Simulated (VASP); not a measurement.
# Mg2C: band edges, masses and strain, part 5 of 6

Wanted: where the band edges of Mg2C lie, how heavy the carriers are and how strain moves the gap. The cell is generated by rule, not measured, and may not be a known phase.

VASP 6.6.1, plane waves and PAW; the level of theory is named at each step.

So far, least gap on mesh and path (eV): step 3 (bands on a dense mesh) 0.732; step 6 (k-mesh 10×10×10, points per path segment 16) 0.732; step 8 (k-mesh 10×10×10, points per path segment 16, strain hydrostatic …) 0.730.

### Step 12. Bands of the strained cell, strain along x -0.5 %

Level of this step: PBE; plane waves and PAW (C, Mg); invented cell (VASP).

Input file INCAR:

```
SYSTEM = Mg2C
PREC = Accurate
ENCUT = 520
EDIFF = 1E-06
NELM = 100
ISMEAR = 0
SIGMA = 0.02
LREAL = .FALSE.
ALGO = Normal
GGA = PE
NBANDS = 17
LORBIT = 11
LWAVE = .FALSE.
LCHARG = .FALSE.
KPAR = 4
ISIF = 2
```

Input file POSCAR:

```
Mg2C
1.0
    0.0000000000      2.5937200000      2.5937200000
    2.5807514000      0.0000000000      2.5937200000
    2.5807514000      2.5937200000      0.0000000000
C Mg
1 2
Direct
    0.0000000000      0.0000000000      0.0000000000
    0.2500000000      0.2500000000      0.2500000000
    0.7500000000      0.7500000000      0.7500000000
```

Input file KPOINTS:

```
Automatic mesh
0
Gamma
10 10 10
0 0 0
```

Input file KPOINTS_OPT:

```
Line mode
16
Line-mode
Reciprocal
  0.00000000   0.00000000   0.00000000 GAMMA
  0.50000000   0.00000000   0.50000000 X

  0.50000000   0.00000000   0.50000000 X
  0.75251888   0.25251888   0.50000000 Y

  0.75251888   0.25251888   0.50000000 Y
  0.75251888   0.37625944   0.37625944 S

  0.75251888   0.37625944   0.37625944 S
  0.00000000   0.00000000   0.00000000 GAMMA

  0.00000000   0.00000000   0.00000000 GAMMA
  0.00000000  -0.50000000  -0.50000000 Z

  0.00000000  -0.50000000  -0.50000000 Z
  0.24748112  -0.37625944  -0.37625944 S1

  0.24748112  -0.37625944  -0.37625944 S1
  0.50000000   0.00000000   0.00000000 N

  0.50000000   0.00000000   0.00000000 N
  0.50000000  -0.25000000   0.25000000 P

  0.50000000  -0.25000000   0.25000000 P
  0.24748112  -0.50000000  -0.25251888 Y1

  0.24748112  -0.50000000  -0.25251888 Y1
  0.00000000  -0.50000000  -0.50000000 Z

  0.50000000   0.00000000   0.50000000 X
  0.50000000  -0.25000000   0.25000000 P
```

Potentials, in the order of the species: C and Mg (PBE family, release 64).

The run is started by

```
$ mpirun -np 4 vasp_std
```

The program printed:

```text
[... set-up lines as in an earlier step ...]
 entering main loop
       N       E                     dE             d eps       ncg     rms          rms(c)
DAV:   1     0.755191782778E+01    0.75519E+01   -0.32155E+03  3468   0.398E+02
DAV:   2    -0.128859073305E+02   -0.20438E+02   -0.19378E+02  4507   0.745E+01
DAV:   3    -0.137944742768E+02   -0.90857E+00   -0.90551E+00  4280   0.124E+01
DAV:   4    -0.137978223337E+02   -0.33481E-02   -0.33478E-02  4516   0.931E-01
[...]
DAV:  11    -0.111666728880E+02    0.30490E-05   -0.32560E-05  4284   0.261E-02    0.102E-02
DAV:  12    -0.111666715405E+02    0.13475E-05   -0.37904E-06  4572   0.769E-03    0.307E-03
DAV:  13    -0.111666713237E+02    0.21686E-06   -0.98184E-08  2082   0.138E-03
   1 F= -.11166671E+02 E0= -.11166671E+02  d E =-.113612E-41
 Start KPOINTS_OPT (optional k-point list driver)
k-point batch [1-102\176]
       N       E                     dE             ncg
DAV:   1     0.243584337752E+04   -0.23249E+05     3468
DAV:   2     0.590798604075E+03   -0.18450E+04     4611
DAV:   3     0.520051135244E+03   -0.70747E+02     4382
DAV:   4     0.519781763446E+03   -0.26937E+00     4434
DAV:   5     0.519780066338E+03   -0.16971E-02     4591
DAV:   6     0.519780049394E+03   -0.16944E-04     4469
DAV:   7     0.519780049203E+03   -0.19040E-06     3764
k-point batch [103-176\176]
       N       E                     dE             ncg
DAV:   1     0.985816831571E+04   -0.22330E+05     2516
DAV:   2     0.857907367247E+04   -0.12791E+04     3403
DAV:   3     0.853671703206E+04   -0.42357E+02     3154
DAV:   4     0.853656450415E+04   -0.15253E+00     3404
DAV:   5     0.853656347902E+04   -0.10251E-02     3327
DAV:   6     0.853656346833E+04   -0.10686E-04     3329
DAV:   7     0.853656346822E+04   -0.11459E-06     2731
```

The job ended after 31 s (4 MPI ranks of AMD EPYC 7R43, shared host; peak memory 0.76 GiB).

From OUTCAR (step 12):

```text
  Total        4.5349053      4.1552061      4.1552061      0.0000000      0.0000000      0.0000000
  in kB      209.2456587    191.7259060    191.7259060      0.0000000      0.0000000      0.0000000
  external PRESSURE =     197.5658236 kB  Pullay stress =       0.0000000 kB

 POSITION                                       TOTAL-FORCE (eV/Angst)
 -----------------------------------------------------------------------------------
      0.00000      0.00000      0.00000         0.000000     -0.000000     -0.000000
      1.29038      1.29686      1.29686         0.000000     -0.000000     -0.000000
      3.87113      3.89058      3.89058        -0.000000      0.000000      0.000000
 -----------------------------------------------------------------------------------
    total drift:                               -0.000000     -0.000000      0.000000

  FREE ENERGIE OF THE ION-ELECTRON SYSTEM (eV)
  ---------------------------------------------------
  free  energy   TOTEN  =       -11.1666713237 eV

  energy  without entropy=      -11.1666713237  energy(sigma->0) =      -11.16667132

[... 1 part as in an earlier step ...]

[... 2 further parts left out ...]
[key lines of the parts left out:]
E-fermi :   4.7815
```

The electronic bands at the labelled points (eV, zero at the valence-band top; v1 is the highest filled band, c1 the lowest empty one):

```
    point      v4     v3     v2     v1    c1    c2     c3     c4
        Γ  -11.26  -0.02  -0.02   0.00  2.41  7.50   7.53   7.53
        X   -8.87  -4.28  -1.58  -1.57  0.73  4.96  10.40  10.44
        Y   -8.81  -3.20  -3.20  -2.64  3.36  7.06   7.92   8.09
        S   -8.87  -3.70  -3.35  -1.27  2.27  6.53   8.96   9.55
        Γ  -11.26  -0.02  -0.02   0.00  2.41  7.50   7.53   7.53
        Z   -8.86  -4.24  -1.61  -1.61  0.71  4.89  10.47  10.48
       S1   -8.87  -3.70  -3.35  -1.27  2.27  6.53   8.96   9.55
        N   -9.44  -5.10  -0.43  -0.40  4.52  6.12   6.18   6.44
        P   -8.81  -3.21  -3.21  -2.64  3.41  7.16   8.04   8.04
       Y1   -8.81  -3.20  -3.20  -2.64  3.36  7.06   7.92   8.09
        Z   -8.86  -4.24  -1.61  -1.61  0.71  4.89  10.47  10.48
jump to X   -8.87  -4.28  -1.58  -1.57  0.73  4.96  10.40  10.44
        P   -8.81  -3.21  -3.21  -2.64  3.41  7.16   8.04   8.04
```

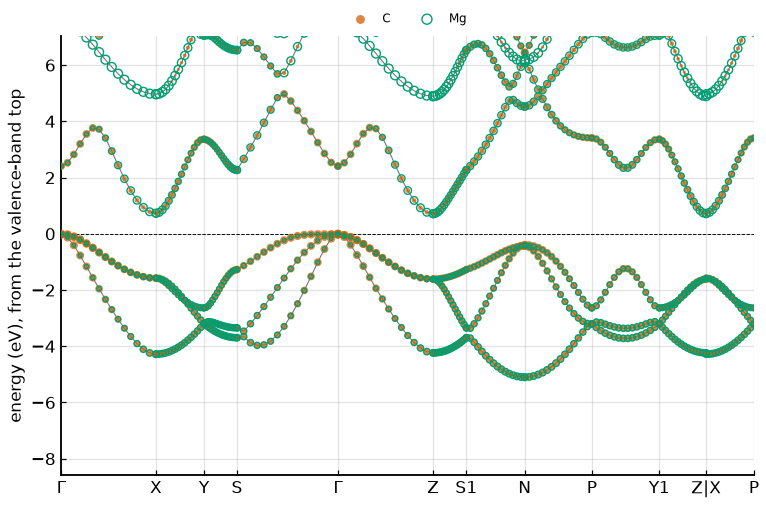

Electronic bands along the path; dots are coloured as in the legend, and their area grows with the weight.

For the least gap on mesh and path, step 6 gave 0.732 eV; this run, with strain along x -0.5 %, gives 0.712 eV.

### Step 13. Strained cell, atoms relaxed, strain along x 0.5 %

Changes to INCAR since step 12:

```diff
@@ -10,3 +10,3 @@
 GGA = PE
-NBANDS = 17
+NBANDS = 10
 LORBIT = 11
@@ -15,2 +15,5 @@
 KPAR = 4
+IBRION = 2
+NSW = 30
 ISIF = 2
+EDIFFG = -0.003
```

Input file POSCAR:

```
Mg2C
1.0
    0.0000000000      2.5937200000      2.5937200000
    2.6066886000      0.0000000000      2.5937200000
    2.6066886000      2.5937200000      0.0000000000
C Mg
1 2
Direct
    0.0000000000      0.0000000000      0.0000000000
    0.2500000000      0.2500000000      0.2500000000
    0.7500000000      0.7500000000      0.7500000000
```

KPOINTS is that of step 12.

The run is started by

```
$ mpirun -np 4 vasp_std
```

The program printed:

```text
[... set-up lines as in an earlier step ...]
 entering main loop
       N       E                     dE             d eps       ncg     rms          rms(c)
DAV:   1     0.826372258144E+01    0.82637E+01   -0.33111E+03  2040   0.667E+02
DAV:   2    -0.125042306298E+02   -0.20768E+02   -0.19397E+02  2790   0.875E+01
DAV:   3    -0.138057687759E+02   -0.13015E+01   -0.12985E+01  2372   0.210E+01
DAV:   4    -0.138154783060E+02   -0.97095E-02   -0.97081E-02  2266   0.220E+00
[...]
DAV:  10    -0.112080137562E+02    0.25382E-03   -0.16101E-03  2144   0.217E-01    0.647E-02
DAV:  11    -0.112079956611E+02    0.18095E-04   -0.60259E-05  2116   0.451E-02    0.151E-02
DAV:  12    -0.112079956385E+02    0.22605E-07   -0.28185E-06  2070   0.119E-02
   1 F= -.11207996E+02 E0= -.11207996E+02  d E =-.112080E+02
[...]
reached required accuracy - stopping structural energy minimisation
```

Run time: 11 s. Hardware: 4 MPI ranks; peak memory 0.61 GiB.

From OUTCAR (step 13):

```text
  Total        3.7148518      4.0923884      4.0923884      0.0000000      0.0000000     -0.0000000
  in kB      169.7019136    186.9485489    186.9485489      0.0000000      0.0000000     -0.0000000
  external PRESSURE =     181.1996705 kB  Pullay stress =       0.0000000 kB

 POSITION                                       TOTAL-FORCE (eV/Angst)
 -----------------------------------------------------------------------------------
      0.00000      0.00000      0.00000         0.000000     -0.000000     -0.000000
      1.30334      1.29686      1.29686         0.000000      0.000000      0.000000
      3.91003      3.89058      3.89058         0.000000     -0.000000     -0.000000
 -----------------------------------------------------------------------------------
    total drift:                               -0.000000     -0.000000      0.000000

  FREE ENERGIE OF THE ION-ELECTRON SYSTEM (eV)
  ---------------------------------------------------
  free  energy   TOTEN  =       -11.2079956385 eV

  energy  without entropy=      -11.2079956385  energy(sigma->0) =      -11.20799564

[... 2 parts as in an earlier step ...]

[... 2 further parts left out ...]
[key lines of the parts left out:]
E-fermi :   4.6797
```

The forces vanish from the start, and no atom moves.

### Step 14. Bands of the strained cell, strain along x 0.5 %

Changes to INCAR since step 13:

```diff
@@ -10,3 +10,3 @@
 GGA = PE
-NBANDS = 10
+NBANDS = 17
 LORBIT = 11
@@ -15,5 +15,2 @@
 KPAR = 4
-IBRION = 2
-NSW = 30
 ISIF = 2
-EDIFFG = -0.003
```

POSCAR is that of step 13.

KPOINTS is that of step 13.

Input file KPOINTS_OPT:

```
Line mode
16
Line-mode
Reciprocal
  0.00000000   0.00000000   0.00000000 GAMMA
 -0.50000000  -0.50000000   0.00000000 X

 -0.50000000  -0.50000000   0.00000000 X
 -0.74751863  -0.50000000  -0.24751863 Y

 -0.74751863  -0.50000000  -0.24751863 Y
 -0.74751863  -0.37375931  -0.37375931 S

 -0.74751863  -0.37375931  -0.37375931 S
  0.00000000   0.00000000   0.00000000 GAMMA

  0.00000000   0.00000000   0.00000000 GAMMA
  0.00000000   0.50000000   0.50000000 Z

  0.00000000   0.50000000   0.50000000 Z
 -0.25248137   0.37375931   0.37375931 S1

 -0.25248137   0.37375931   0.37375931 S1
 -0.50000000   0.00000000   0.00000000 N

 -0.50000000   0.00000000   0.00000000 N
 -0.50000000  -0.25000000   0.25000000 P

 -0.50000000  -0.25000000   0.25000000 P
 -0.25248137   0.24751863   0.50000000 Y1

 -0.25248137   0.24751863   0.50000000 Y1
  0.00000000   0.50000000   0.50000000 Z

 -0.50000000  -0.50000000   0.00000000 X
 -0.50000000  -0.25000000   0.25000000 P
```

The run is started by

```
$ mpirun -np 4 vasp_std
```

The program printed:

```text
[... set-up lines as in an earlier step ...]
 entering main loop
       N       E                     dE             d eps       ncg     rms          rms(c)
DAV:   1     0.788265067622E+01    0.78827E+01   -0.32048E+03  3468   0.397E+02
DAV:   2    -0.128757564370E+02   -0.20758E+02   -0.19448E+02  4618   0.739E+01
DAV:   3    -0.138118608911E+02   -0.93610E+00   -0.93277E+00  4301   0.124E+01
DAV:   4    -0.138155104424E+02   -0.36496E-02   -0.36493E-02  4535   0.950E-01
[...]
DAV:  11    -0.112079972488E+02    0.33114E-05   -0.34405E-05  4384   0.267E-02    0.102E-02
DAV:  12    -0.112079959298E+02    0.13190E-05   -0.40737E-06  4559   0.795E-03    0.339E-03
DAV:  13    -0.112079957102E+02    0.21956E-06   -0.10936E-07  2078   0.144E-03
   1 F= -.11207996E+02 E0= -.11207996E+02  d E =-.264910E-33
 Start KPOINTS_OPT (optional k-point list driver)
k-point batch [1-102\176]
       N       E                     dE             ncg
DAV:   1     0.237328856332E+04   -0.22331E+05     3468
DAV:   2     0.551925526969E+03   -0.18214E+04     4631
DAV:   3     0.475706016231E+03   -0.76220E+02     4358
DAV:   4     0.475414055427E+03   -0.29196E+00     4498
DAV:   5     0.475412341992E+03   -0.17134E-02     4517
DAV:   6     0.475412325651E+03   -0.16341E-04     4440
DAV:   7     0.475412325479E+03   -0.17195E-06     3797
k-point batch [103-176\176]
       N       E                     dE             ncg
DAV:   1     0.101348955715E+05   -0.21409E+05     2516
DAV:   2     0.884364707185E+04   -0.12912E+04     3453
DAV:   3     0.880295210752E+04   -0.40695E+02     3250
DAV:   4     0.880279905319E+04   -0.15305E+00     3308
DAV:   5     0.880279805315E+04   -0.10000E-02     3355
DAV:   6     0.880279804275E+04   -0.10408E-04     3217
DAV:   7     0.880279804263E+04   -0.11364E-06     2820
```

The job ended after 31 s (4 MPI ranks; peak memory 0.75 GiB).

Parts of OUTCAR (step 14):

```text
  Total        3.7164362      4.0939836      4.0939836     -0.0000000      0.0000000     -0.0000000
  in kB      169.7742938    187.0214225    187.0214225     -0.0000000      0.0000000     -0.0000000
  external PRESSURE =     181.2723796 kB  Pullay stress =       0.0000000 kB

 POSITION                                       TOTAL-FORCE (eV/Angst)
 -----------------------------------------------------------------------------------
      0.00000      0.00000      0.00000         0.000000      0.000000      0.000000
      1.30334      1.29686      1.29686        -0.000000     -0.000000     -0.000000
      3.91003      3.89058      3.89058         0.000000      0.000000      0.000000
 -----------------------------------------------------------------------------------
    total drift:                               -0.000000     -0.000000      0.000000

  FREE ENERGIE OF THE ION-ELECTRON SYSTEM (eV)
  ---------------------------------------------------
  free  energy   TOTEN  =       -11.2079957102 eV

  energy  without entropy=      -11.2079957102  energy(sigma->0) =      -11.20799571

[... 2 parts as in an earlier step ...]

[... 1 further part left out ...]
[key lines of the parts left out:]
E-fermi :   4.6960
```

Within 0.02 Å the cell has space group Fm-3m; at a tight tolerance a small distortion makes it I4/mmm.

### Step 15. Deformation of the gap

This step: gap under strain, PBE; plane waves and PAW; invented cell (VASP 6.6.1).

The slopes are differences of the gaps above.

This step runs nothing: it gathers the runs above.

Linear strain along the axis, or along all three; slopes differ where strain splits an edge or moves it to another point. Gap under strain:

```
     strain  gap at -0.5 % (eV)  gap unstrained (eV)  gap at +0.5 % (eV)  slope under compression (eV per unit strain)  slope under tension (eV per unit strain)
hydrostatic              0.7301               0.7321              0.7339                                           0.4                                      0.36
    along x              0.7122               0.7321              0.7177                                          3.98                                     -2.88
```

### Step 16. Orbitals for bands with HSE06

This step: PBE; plane waves and PAW (C, Mg); invented cell (VASP 6.6.1).

The hybrid starts from PBE orbitals, which saves many expensive cycles.

Input file INCAR:

```
SYSTEM = Mg2C
PREC = Accurate
ENCUT = 520
EDIFF = 1E-05
NELM = 100
ISMEAR = 0
SIGMA = 0.02
LREAL = .FALSE.
ALGO = Normal
GGA = PE
NBANDS = 10
LORBIT = 11
LWAVE = .TRUE.
LCHARG = .FALSE.
KPAR = 4
```

Input file POSCAR:

```
Mg2C
1.0
    0.0000000000      2.5937200000      2.5937200000
    2.5937200000      0.0000000000      2.5937200000
    2.5937200000      2.5937200000      0.0000000000
C Mg
1 2
Direct
    0.0000000000      0.0000000000      0.0000000000
    0.2500000000      0.2500000000      0.2500000000
    0.7500000000      0.7500000000      0.7500000000
```

Input file KPOINTS:

```
Automatic mesh
0
Gamma
6 6 6
0 0 0
```

The run is started by

```
$ mpirun -np 4 vasp_std
```

The program printed:

```text
[... set-up lines as in an earlier step ...]
 entering main loop
       N       E                     dE             d eps       ncg     rms          rms(c)
DAV:   1     0.828687533962E+01    0.82869E+01   -0.34583E+03   320   0.694E+02
DAV:   2    -0.125254954154E+02   -0.20812E+02   -0.19502E+02   456   0.891E+01
DAV:   3    -0.137990092458E+02   -0.12735E+01   -0.12709E+01   366   0.213E+01
DAV:   4    -0.138071792772E+02   -0.81700E-02   -0.81697E-02   352   0.209E+00
DAV:   5    -0.138072208232E+02   -0.41546E-04   -0.41546E-04   356   0.153E-01    0.747E+00
DAV:   6    -0.112246434809E+02    0.25826E+01   -0.14365E+01   358   0.159E+01    0.217E+00
DAV:   7    -0.112040447186E+02    0.20599E-01   -0.15803E-01   334   0.283E+00    0.147E+00
DAV:   8    -0.111837418970E+02    0.20303E-01   -0.27187E-02   322   0.156E+00    0.463E-01
DAV:   9    -0.111829193154E+02    0.82258E-03   -0.83205E-04   368   0.178E-01    0.308E-01
DAV:  10    -0.111826781749E+02    0.24114E-03   -0.14678E-03   332   0.208E-01    0.622E-02
DAV:  11    -0.111826626296E+02    0.15545E-04   -0.51616E-05   320   0.422E-02    0.157E-02
DAV:  12    -0.111826625515E+02    0.78134E-07   -0.28354E-06   166   0.119E-02
   1 F= -.11182663E+02 E0= -.11182663E+02  d E =-.240606E-32
 writing wavefunctions
```

The job ended after 4 s (4 MPI ranks; peak memory 0.45 GiB).

Parts of OUTCAR (step 16):

```text
   k-points           NKPTS =     16   k-points in BZ     NKDIM =     16   number of bands    NBANDS=     10

   NELECT =       8.0000    total number of electrons

 E-fermi :   4.7188

 k-point     1 :       0.0000    0.0000    0.0000
  band No.  band energies     occupation
      1      -6.6736      2.00000
      2       4.5558      2.00000
      3       4.5558      2.00000
      4       4.5558      2.00000
      5       6.9385      0.00000
      6      12.0492      0.00000
      7      12.0492      0.00000
      8      12.0492      0.00000
      9      14.8139      0.00000
    ...

  Total        4.1175363      4.1175363      4.1175363      0.0000000      0.0000000     -0.0000000
  in kB      189.0378434    189.0378434    189.0378434      0.0000000      0.0000000     -0.0000000
  external PRESSURE =     189.0378434 kB  Pullay stress =       0.0000000 kB

 POSITION                                       TOTAL-FORCE (eV/Angst)
 -----------------------------------------------------------------------------------
      0.00000      0.00000      0.00000         0.000000      0.000000      0.000000
      1.29686      1.29686      1.29686        -0.000000     -0.000000     -0.000000
      3.89058      3.89058      3.89058         0.000000      0.000000      0.000000
 -----------------------------------------------------------------------------------
    total drift:                               -0.000000     -0.000000      0.000000

  FREE ENERGIE OF THE ION-ELECTRON SYSTEM (eV)
  ---------------------------------------------------
  free  energy   TOTEN  =       -11.1826625515 eV

  energy  without entropy=      -11.1826625515  energy(sigma->0) =      -11.18266255

[... 6 parts as in an earlier step ...]

[... 10 further parts left out ...]
```

Numbers from this step:

- SCF cycles: 12
- bands: 10
- irreducible k-points: 16
- symmetry operations: 48
- free energy (TOTEN): -11.18 eV
- Fermi energy: 4.719 eV
- pressure: 18.90 GPa
- valence top at k: 0, 0, 0
- least direct gap at k: 0.5, 0.5, 0
- gap on the k-mesh: 0.7337 eV
- least direct gap on the k-mesh: 2.309 eV

At this level the gap is 0.73 eV on the k-mesh of the self-consistent run, which can miss the band edges.

(Continued in part 6 of 6.)

[Lines on the potential files, build, host, timing and source positions are cut from VASP's logs without a mark.]

[Logs are printed without paths, hosts, clocks, repeated set-up lines and the standing remarks that a program may print on its own settings, such as how far it seeks lower states.]

[Hosts, paths, dates, database ids (printed as entryN), source tags and the programs' standing remarks are cut or masked in the printed files.]

[In band tables of VASP the shares of atoms and orbitals are scaled to a sum of 1 inside the atoms' spheres.]
